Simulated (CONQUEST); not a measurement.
AlH₂C₂F: geometry relaxation (part 2 of 4)

AlH₂C₂F (6 atoms in the cell); Kohn-Sham DFT of a periodic cell, PBE, PseudoDojo NC PBE, no spin polarisation (CONQUEST 1.3); 1×1×1 k-mesh, fermi-dirac of 0.01 eV. 

Geometry of the input (Å; fractional positions):
```
12.0000  0.0000  0.0000
0.0000  12.0000  0.0000
0.0000  0.0000  14.0000
C  0.4277  0.4545  0.3914
C  0.4699  0.4689  0.4689
Al 0.5381  0.4957  0.5887
F  0.5144  0.4056  0.6750
H  0.3903  0.4414  0.3232
H  0.6154  0.5979  0.6105
```

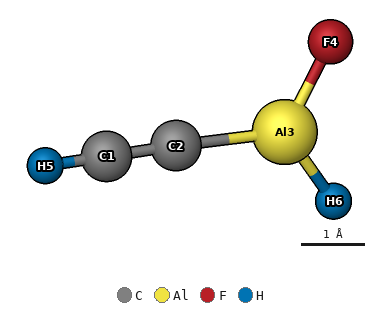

The structure as given in the input (ball-and-stick view of the molecule without its box, seen at an oblique angle; atoms are numbered from 1 in the order of the input). An atom can appear more than once, as a periodic image.

What the program printed, continued:
```
    Force Residual:              0.00721087 Ha/a0
    Maximum force:               0.00924361 Ha/a0
    Force tolerance:             0.00100000 Ha/a0
    Energy change:              -0.00033316 Ha
    cg_run: gamma =   0.02464564
      back_lm: Initial energy is       -40.054414 Ha
          Harris-Foulkes Energy            :       -40.054668842297950 Ha
          Harris-Foulkes Energy            :       -40.054654270890850 Ha
          Harris-Foulkes Energy            :       -40.054648777734535 Ha
          Harris-Foulkes Energy            :       -40.054648596728725 Ha
          Harris-Foulkes Energy            :       -40.054648319767558 Ha
          Harris-Foulkes Energy            :       -40.054648318349230 Ha
          Harris-Foulkes Energy            :       -40.054648318211292 Ha
          Harris-Foulkes Energy            :       -40.054648318183496 Ha
      PulayMixSC: Reached SCF tolerance of  0.40374E-07 after      8 iterations
      | Number of electrons      =        20.000017
      |* Harris-Foulkes energy   =       -40.054648318183496 Ha
      |* DFT total energy        =       -40.054648318183354 Ha
      get_E_and_F: Change in energy during last step of electronic optimisation:  0.27796E-10

      force: Forces on atoms (Ha/a0)
      force:  Atom   X              Y              Z
      force:     1   0.0014534827   0.0003523255   0.0033867234
      force:     2  -0.0037940430  -0.0008110248  -0.0090526526
      force:     3   0.0020309506  -0.0000012597   0.0053928598
      force:     4  -0.0006254181  -0.0038595484   0.0057874632
      force:     5  -0.0032929948  -0.0012289267  -0.0068547354
      force:     6   0.0043142618   0.0055090016   0.0016550192

      force: Maximum force :        0.00905265(Ha/a0) on atom         2 in z direction
      force: Force Residual:        0.00711503 Ha/a0
      back_lm: Exit after    1 iterations with energy       -40.054648 Ha

      Simulation cell dimensions:    22.6767 a0 x    22.6767 a0 x    26.4562 a0

      Atomic coordinates (a0)
         Atom         X         Y         Z  Species
            1    9.6842   10.3011   10.3254        1
            2   10.6660   10.6384   12.4253        1
            3   12.2263   11.2870   15.5546        2
            4   11.6509    9.1382   17.9267        3
            5    8.8292   10.0027    8.5058        4
            6   13.9718   13.5797   16.1587        4

    GeomOpt - Iter:    5 MaxF:   0.00905265 Ha/a0 E:     -40.05464832 Ha dE:    -0.00023395 Ha

    Force Residual:              0.00711503 Ha/a0
    Maximum force:               0.00905265 Ha/a0
    Force tolerance:             0.00100000 Ha/a0
    Energy change:              -0.00023395 Ha
    cg_run: gamma =   0.51882481
      back_lm: Initial energy is       -40.054648 Ha
          Harris-Foulkes Energy            :       -40.054952718866367 Ha
          Harris-Foulkes Energy            :       -40.054942762872578 Ha
          Harris-Foulkes Energy            :       -40.054940232149050 Ha
          Harris-Foulkes Energy            :       -40.054939824209157 Ha
          Harris-Foulkes Energy            :       -40.054939724209369 Ha
          Harris-Foulkes Energy            :       -40.054939719607361 Ha
          Harris-Foulkes Energy            :       -40.054939719593598 Ha
          Harris-Foulkes Energy            :       -40.054939719591744 Ha
      PulayMixSC: Reached SCF tolerance of  0.48086E-07 after      8 iterations
      | Number of electrons      =        20.000017
      |* Harris-Foulkes energy   =       -40.054939719591744 Ha
      |* DFT total energy        =       -40.054939719587480 Ha
      get_E_and_F: Change in energy during last step of electronic optimisation:  0.18545E-11

      force: Forces on atoms (Ha/a0)
      force:  Atom   X              Y              Z
      force:     1  -0.0033732721  -0.0012992071  -0.0069482740
      force:     2   0.0010028347   0.0009054694   0.0010718219
      force:     3   0.0008399503  -0.0007511004   0.0035179218
      force:     4  -0.0002743442  -0.0025920655   0.0044333062
      force:     5  -0.0016960778  -0.0006794211  -0.0034571153
      force:     6   0.0035990685   0.0044851892   0.0015495998

      force: Maximum force :        0.00694827(Ha/a0) on atom         1 in z direction
      force: Force Residual:        0.00508552 Ha/a0
      back_lm: Exit after    1 iterations with energy       -40.054940 Ha

      Simulation cell dimensions:    22.6767 a0 x    22.6767 a0 x    26.4562 a0

      Atomic coordinates (a0)
         Atom         X         Y         Z  Species
            1    9.6833   10.3005   10.3240        1
            2   10.6626   10.6381   12.4167        1
            3   12.2295   11.2872   15.5627        2
            4   11.6498    9.1317   17.9363        3
            5    8.8246   10.0010    8.4963        4
            6   13.9787   13.5886   16.1613        4

    GeomOpt - Iter:    6 MaxF:   0.00694827 Ha/a0 E:     -40.05493972 Ha dE:    -0.00029140 Ha

    Force Residual:              0.00508552 Ha/a0
    Maximum force:               0.00694827 Ha/a0
    Force tolerance:             0.00100000 Ha/a0
    Energy change:              -0.00029140 Ha
    cg_run: gamma =   0.22676827
      back_lm: Initial energy is       -40.054940 Ha
          Harris-Foulkes Energy            :       -40.055112949930987 Ha
          Harris-Foulkes Energy            :       -40.055103947169627 Ha
          Harris-Foulkes Energy            :       -40.055100398255000 Ha
          Harris-Foulkes Energy            :       -40.055100323302185 Ha
          Harris-Foulkes Energy            :       -40.055100200249704 Ha
          Harris-Foulkes Energy            :       -40.055100199624704 Ha
          Harris-Foulkes Energy            :       -40.055100199594563 Ha
      PulayMixSC: Reached SCF tolerance of  0.80866E-07 after      7 iterations
      | Number of electrons      =        20.000016
      |* Harris-Foulkes energy   =       -40.055100199594563 Ha
      |* DFT total energy        =       -40.055100199586889 Ha
      get_E_and_F: Change in energy during last step of electronic optimisation:  0.30141E-10

      force: Forces on atoms (Ha/a0)
      force:  Atom   X              Y              Z
      force:     1   0.0002798264  -0.0000062250   0.0008023877
      force:     2  -0.0018207205  -0.0001094591  -0.0048861604
      force:     3   0.0008293786  -0.0006383175   0.0033089562
      force:     4  -0.0000793708  -0.0019077199   0.0036811834
      force:     5  -0.0020603171  -0.0008129031  -0.0042272077
      force:     6   0.0029572428   0.0035855655   0.0014194536

      force: Maximum force :        0.00488616(Ha/a0) on atom         2 in z direction
      force: Force Residual:        0.00415444 Ha/a0
      back_lm: Exit after    1 iterations with energy       -40.055100 Ha

      Simulation cell dimensions:    22.6767 a0 x    22.6767 a0 x    26.4562 a0

      Atomic coordinates (a0)
         Atom         X         Y         Z  Species
            1    9.6798   10.2991   10.3167        1
            2   10.6629   10.6389   12.4158        1
            3   12.2311   11.2865   15.5680        2
            4   11.6492    9.1276   17.9428        3
            5    8.8219    9.9999    8.4907        4
            6   13.9839   13.5951   16.1634        4

    GeomOpt - Iter:    7 MaxF:   0.00488616 Ha/a0 E:     -40.05510020 Ha dE:    -0.00016048 Ha

    Force Residual:              0.00415444 Ha/a0
    Maximum force:               0.00488616 Ha/a0
    Force tolerance:             0.00100000 Ha/a0
    Energy change:              -0.00016048 Ha
    cg_run: gamma =   0.22903709
      back_lm: Initial energy is       -40.055100 Ha
          Harris-Foulkes Energy            :       -40.055208107094387 Ha
          Harris-Foulkes Energy            :       -40.055204956647010 Ha
          Harris-Foulkes Energy            :       -40.055204109811029 Ha
          Harris-Foulkes Energy            :       -40.055203990254235 Ha
          Harris-Foulkes Energy            :       -40.055203956678127 Ha
          Harris-Foulkes Energy            :       -40.055203955026279 Ha
          Harris-Foulkes Energy            :       -40.055203955045123 Ha
          Harris-Foulkes Energy            :       -40.055203955055276 Ha
      PulayMixSC: Reached SCF tolerance of  0.28261E-07 after      8 iterations
      | Number of electrons      =        20.000016
      |* Harris-Foulkes energy   =       -40.055203955055276 Ha
      |* DFT total energy        =       -40.055203955052463 Ha
      get_E_and_F: Change in energy during last step of electronic optimisation: -0.10154E-10

      force: Forces on atoms (Ha/a0)
      force:  Atom   X              Y              Z
      force:     1  -0.0024531563  -0.0009379643  -0.0050564516
      force:     2   0.0007916467   0.0007920685   0.0006869840
      force:     3   0.0004356822  -0.0005930715   0.0021562134
      force:     4   0.0000420973  -0.0014898734   0.0032190311
      force:     5  -0.0011527899  -0.0005011890  -0.0022927958
      force:     6   0.0024450204   0.0028674016   0.0013142622

      force: Maximum force :        0.00505645(Ha/a0) on atom         1 in z direction
      force: Force Residual:        0.00352917 Ha/a0
      back_lm: Exit after    1 iterations with energy       -40.055204 Ha

      Simulation cell dimensions:    22.6767 a0 x    22.6767 a0 x    26.4562 a0

      Atomic coordinates (a0)
         Atom         X         Y         Z  Species
            1    9.6792   10.2988   10.3158        1
            2   10.6611   10.6390   12.4107        1
            3   12.2323   11.2858   15.5725        2
            4   11.6490    9.1248   17.9480        3
            5    8.8192    9.9989    8.4852        4
            6   13.9880   13.6001   16.1653        4

    GeomOpt - Iter:    8 MaxF:   0.00505645 Ha/a0 E:     -40.05520396 Ha dE:    -0.00010376 Ha

    Force Residual:              0.00352917 Ha/a0
    Maximum force:               0.00505645 Ha/a0
    Force tolerance:             0.00100000 Ha/a0
    Energy change:              -0.00010376 Ha
    cg_run: gamma =   0.28909398
      back_lm: Initial energy is       -40.055204 Ha
          Harris-Foulkes Energy            :       -40.055286590645416 Ha
          Harris-Foulkes Energy            :       -40.055282153842896 Ha
          Harris-Foulkes Energy            :       -40.055280354011401 Ha
          Harris-Foulkes Energy            :       -40.055280315841401 Ha
          Harris-Foulkes Energy            :       -40.055280243149554 Ha
          Harris-Foulkes Energy            :       -40.055280242838265 Ha
          Harris-Foulkes Energy            :       -40.055280242821269 Ha
      PulayMixSC: Reached SCF tolerance of  0.59708E-07 after      7 iterations
      | Number of electrons      =        20.000016
      |* Harris-Foulkes energy   =       -40.055280242821269 Ha
      |* DFT total energy        =       -40.055280242816679 Ha
      get_E_and_F: Change in energy during last step of electronic optimisation:  0.16996E-10

      force: Forces on atoms (Ha/a0)
      force:  Atom   X              Y              Z
      force:     1   0.0002132617   0.0000104230   0.0005888447
      force:     2  -0.0012973994   0.0000205949  -0.0036831054
      force:     3   0.0005376170  -0.0003654973   0.0020370954
      force:     4   0.0001450995  -0.0010968635   0.0027320217
      force:     5  -0.0014495375  -0.0006097526  -0.0029214394
      force:     6   0.0019695394   0.0022053917   0.0012027725

      force: Maximum force :        0.00368311(Ha/a0) on atom         2 in z direction
      force: Force Residual:        0.00288961 Ha/a0
      back_lm: Exit after    1 iterations with energy       -40.055280 Ha

      Simulation cell dimensions:    22.6767 a0 x    22.6767 a0 x    26.4562 a0

      Atomic coordinates (a0)
         Atom         X         Y         Z  Species
            1    9.6766   10.2978   10.3105        1
            2   10.6614   10.6398   12.4099        1
            3   12.2331   11.2849   15.5760        2
            4   11.6490    9.1225   17.9528        3
            5    8.8172    9.9981    8.4813        4
            6   13.9917   13.6045   16.1672        4

    GeomOpt - Iter:    9 MaxF:   0.00368311 Ha/a0 E:     -40.05528024 Ha dE:    -0.00007629 Ha

    Force Residual:              0.00288961 Ha/a0
    Maximum force:               0.00368311 Ha/a0
    Force tolerance:             0.00100000 Ha/a0
    Energy change:              -0.00007629 Ha
    cg_run: gamma =   0.27401589
      back_lm: Initial energy is       -40.055280 Ha
          Harris-Foulkes Energy            :       -40.055334176035345 Ha
          Harris-Foulkes Energy            :       -40.055332570926431 Ha
          Harris-Foulkes Energy            :       -40.055332194874779 Ha
          Harris-Foulkes Energy            :       -40.055332141043543 Ha
          Harris-Foulkes Energy            :       -40.055332124382019 Ha
          Harris-Foulkes Energy            :       -40.055332123537518 Ha
          Harris-Foulkes Energy            :       -40.055332123554493 Ha
          Harris-Foulkes Energy            :       -40.055332123566295 Ha
      PulayMixSC: Reached SCF tolerance of  0.19653E-07 after      8 iterations
      | Number of electrons      =        20.000016
      |* Harris-Foulkes energy   =       -40.055332123566295 Ha
      |* DFT total energy        =       -40.055332123564540 Ha
      get_E_and_F: Change in energy during last step of electronic optimisation: -0.11802E-10

      force: Forces on atoms (Ha/a0)
      force:  Atom   X              Y              Z
      force:     1  -0.0016514900  -0.0006245116  -0.0034135323
      force:     2   0.0004857993   0.0006494377   0.0001192330
      force:     3   0.0002794031  -0.0003379648   0.0012850640
      force:     4   0.0002216906  -0.0007646471   0.0023306237
      force:     5  -0.0008362042  -0.0004004367  -0.0016171172
      force:     6   0.0016061722   0.0016973850   0.0011195651

      force: Maximum force :        0.00341353(Ha/a0) on atom         1 in z direction
      force: Force Residual:        0.00236432 Ha/a0
      back_lm: Exit after    1 iterations with energy       -40.055332 Ha

      Simulation cell dimensions:    22.6767 a0 x    22.6767 a0 x    26.4562 a0

      Atomic coordinates (a0)
         Atom         X         Y         Z  Species
            1    9.6761   10.2975   10.3097        1
            2   10.6602   10.6400   12.4060        1
            3   12.2338   11.2843   15.5790        2
            4   11.6491    9.1207   17.9568        3
            5    8.8153    9.9972    8.4773        4
            6   13.9947   13.6079   16.1689        4

    GeomOpt - Iter:   10 MaxF:   0.00341353 Ha/a0 E:     -40.05533212 Ha dE:    -0.00005188 Ha

    Force Residual:              0.00236432 Ha/a0
    Maximum force:               0.00341353 Ha/a0
    Force tolerance:             0.00100000 Ha/a0
    Energy change:              -0.00005188 Ha
    cg_run: gamma =   0.24752994
      back_lm: Initial energy is       -40.055332 Ha
          Harris-Foulkes Energy            :       -40.055369528139224 Ha
          Harris-Foulkes Energy            :       -40.055367749763633 Ha
          Harris-Foulkes Energy            :       -40.055367000072010 Ha
          Harris-Foulkes Energy            :       -40.055366983178075 Ha
          Harris-Foulkes Energy            :       -40.055366951884864 Ha
          Harris-Foulkes Energy            :       -40.055366951731131 Ha
          Harris-Foulkes Energy            :       -40.055366951722959 Ha
      PulayMixSC: Reached SCF tolerance of  0.38033E-07 after      7 iterations
      | Number of electrons      =        20.000016
      |* Harris-Foulkes energy   =       -40.055366951722959 Ha
      |* DFT total energy        =       -40.055366951721048 Ha
      get_E_and_F: Change in energy during last step of electronic optimisation:  0.81712E-11

      force: Forces on atoms (Ha/a0)
      force:  Atom   X              Y              Z
      force:     1   0.0000619838  -0.0000103338   0.0002051136
      force:     2  -0.0008280896   0.0001596472  -0.0026173235
      force:     3   0.0003335643  -0.0002221978   0.0012330044
      force:     4   0.0002842301  -0.0005181725   0.0020265796
      force:     5  -0.0010387208  -0.0004750901  -0.0020481229
      force:     6   0.0013118567   0.0012934013   0.0010403474

      force: Maximum force :        0.00261732(Ha/a0) on atom         2 in z direction
      force: Force Residual:        0.00198832 Ha/a0
      back_lm: Exit after    1 iterations with energy       -40.055367 Ha

      Simulation cell dimensions:    22.6767 a0 x    22.6767 a0 x    26.4562 a0

      Atomic coordinates (a0)
         Atom         X         Y         Z  Species
            1    9.6743   10.2968   10.3060        1
            2   10.6603   10.6407   12.4052        1
            3   12.2343   11.2839   15.5810        2
            4   11.6494    9.1196   17.9601        3
            5    8.8139    9.9966    8.4747        4
            6   13.9970   13.6104   16.1705        4

    GeomOpt - Iter:   11 MaxF:   0.00261732 Ha/a0 E:     -40.05536695 Ha dE:    -0.00003483 Ha

    Force Residual:              0.00198832 Ha/a0
    Maximum force:               0.00261732 Ha/a0
    Force tolerance:             0.00100000 Ha/a0
    Energy change:              -0.00003483 Ha
    cg_run: gamma =   0.24907529
      back_lm: Initial energy is       -40.055367 Ha
          Harris-Foulkes Energy            :       -40.055392484400969 Ha
          Harris-Foulkes Energy            :       -40.055391797152410 Ha
          Harris-Foulkes Energy            :       -40.055391653755507 Ha
          Harris-Foulkes Energy            :       -40.055391630666158 Ha
          Harris-Foulkes Energy            :       -40.055391623553987 Ha
          Harris-Foulkes Energy            :       -40.055391623192179 Ha
          Harris-Foulkes Energy            :       -40.055391623205708 Ha
      PulayMixSC: Reached SCF tolerance of  0.81534E-07 after      7 iterations
      | Number of electrons      =        20.000016
      |* Harris-Foulkes energy   =       -40.055391623205708 Ha
      |* DFT total energy        =       -40.055391623219052 Ha
      get_E_and_F: Change in energy during last step of electronic optimisation: -0.13529E-10
```

Run time: the PBE relaxation behind this took 17 min (wall time) on one thread of Intel Xeon Platinum 8259CL (Skylake/Cascade Lake). Launch command: `OMP_NUM_THREADS=1 Conquest`. The host was shared with other jobs, which can slow a run.
